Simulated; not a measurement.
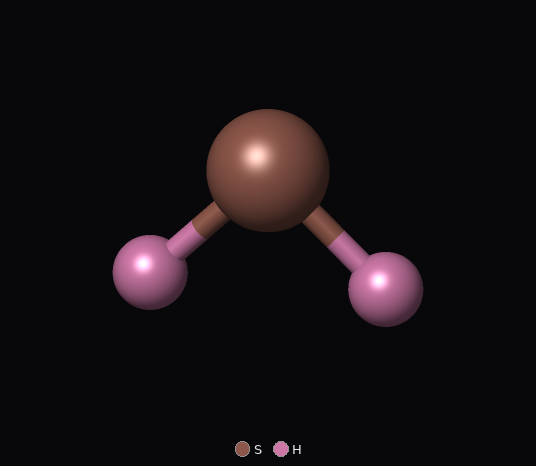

Simulated data, not a measurement (program: the program).

A ball-and-stick model of a molecule.

**Which formula does it have?**

H₂S, 3 atoms: 2 hydrogen and 1 sulfur.

**Which point group does it belong to?**

C2v.

**How many bonds of each kind are drawn?**

2 S–H. Sticks follow a distance rule.

Cost: the PBE0-D4/def2-TZVP relaxation behind this (3 atoms in its input) took 0.5 s (wall time) on 4 threads of Arm Neoverse V2. The host was shared, so the time is rough. The program was a development build.
